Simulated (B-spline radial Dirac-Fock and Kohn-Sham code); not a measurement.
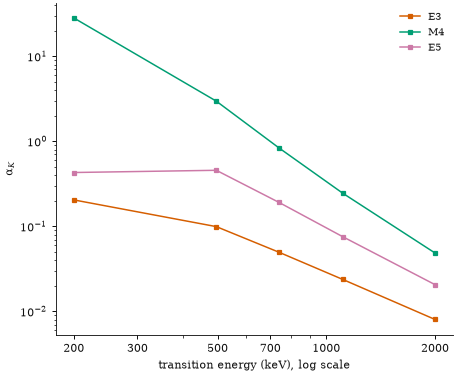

K-shell internal conversion coefficients against transition energy, at the marked points and joined by straight lines (also across edges). The figure is for mendelevium (Z = 101). Method: a Dirac–Hartree–Slater potential of the neutral atom, no hole, surface-current nucleus (computed with a B-spline radial atomic code).

### How do the multipoles rank at 200 keV?

M4 (28.2), E5 (0.430), E3 (0.205).
